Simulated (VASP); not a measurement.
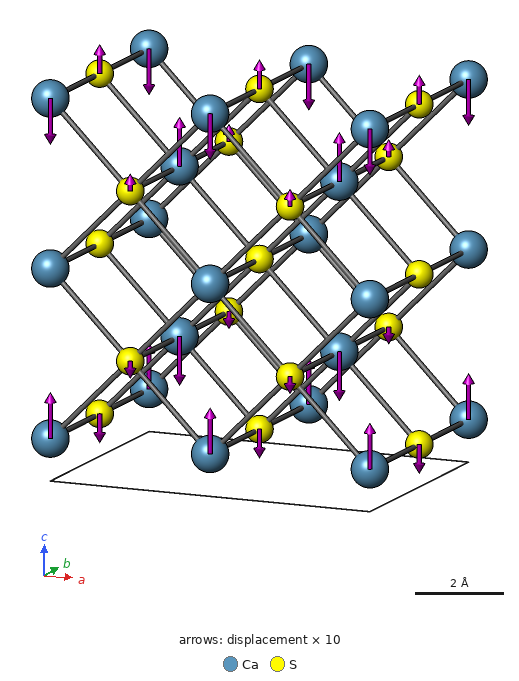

This is a relaxation of a slab of composition CaS. The starting structure is drawn; purple arrows show the displacements, magnified 10 times.

The picture is a ball-and-stick view of the 2 × 1 repeat of the cell, outlined in the plane, without the vacuum, seen slightly off an axis.

The run lets the atoms move in a fixed cell.

All numbers below come from Kohn-Sham DFT of a periodic cell, PBE, VASP PAW PBE potentials, recommended in VASP 6.6.1.

Input
```
SYSTEM = CaS
PREC = Accurate
ENCUT = 230
EDIFF = 1E-6
ISMEAR = 0
SIGMA = 0.03
LREAL = .False.
LASPH = .True.
NELM = 120
ALGO = Normal
ISIF = 2
LWAVE = .False.
LCHARG = .False.
LDIPOL = .True.
IDIPOL = 3
DIPOL = 0.5 0.5 0.500
GGA = PE
IBRION = 2
NSW = 90
EDIFFG = -0.01
KPAR = 4
```

Run as
```bash
cat potpaw_PBE.64/Ca_sv/POTCAR potpaw_PBE.64/S/POTCAR > POTCAR
mpirun -np 4 vasp_std > vasp.out
```

Q: Which element moves most?

A: Calcium: up to 0.12 Å, against 0.07 Å for sulfur.

Q: What happened in the run?

A: After 12 geometry steps the energy has fallen by 0.180 eV per cell of the calculation. The largest force component goes from 0.8 to 0.006 eV/Å. The largest moves, 0.12 Å, are those of Ca atoms. Largest moves by element: Ca 0.12 Å, S 0.07 Å. The cell stays as it was. Among the contacts that change: Ca–S 2.831 → 2.726 Å, Ca–S 2.831 → 2.915 Å, Ca–S 2.831 → 2.798 Å, Ca–S 2.831 → 2.861 Å. Among the angles between lasting bonds that change: Ca–S–Ca 180.0° → 172.7°, S–Ca–S 180.0° → 172.7°, S–Ca–S 90.0° → 94.5°.

Run time: the PBE relaxation behind this (10 atoms in its input) took 9.1 min on 4 MPI ranks of Intel Xeon Platinum 8375C (Ice Lake). The host was shared, so the time is rough.
